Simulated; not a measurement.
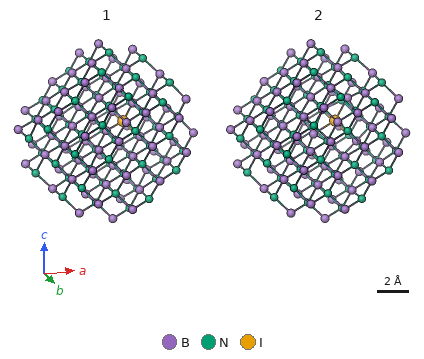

Two geometries of a defect cell of composition B$_{108}$N$_{107}$I (cell charge +2), drawn at one scale. One is the start of a relaxation, the other its converged end. The picture is a ball-and-stick view of the atoms within 5.8 Å of the atom that moves most (axes of the cell of the calculation (origin shifted)), seen from a free direction.

Computed with DFT, PBEsol, PAW, plane waves. Settings: plane-wave cutoff 420 eV; k-point mesh 1 × 1 × 1; mesh shifted by (0.25, 0.25, 0.25); no spin polarisation; atoms relaxed in a fixed cell; force threshold 0.03 eV/Å; at most 80 steps.

> Which one is relaxed?

Structure 2 is the relaxed one. Over 5 geometry steps the energy falls by 27.466 eV per cell of the calculation. Largest force component: 26 eV/Å at the start, 0.011 eV/Å at the end. The atom that moves furthest is a B atom (0.46 Å along [−1 −1 −1]). By element the largest moves are B 0.46 Å, N 0.15 Å, I 0.05 Å. The cell stays as it was. Near-neighbour distances that change, for instance: B–I 1.493 → 1.980 Å, B–I 1.536 → 1.979 Å, B–I 1.643 → 1.980 Å, B–B 2.600 → 2.299 Å. Bond angles that change, for instance: B–N–B 113.7° → 96.7°, N–B–I 112.3° → 96.9°, B–N–B 111.2° → 96.7°. Cost: 19 s on 1 × NVIDIA GB300 Max-Q with 8 threads of Arm Neoverse-V2, peak memory 2.5 GiB.

Limits of the set-up: the cell is charged, on a uniform background, and energies carry no finite-size correction.
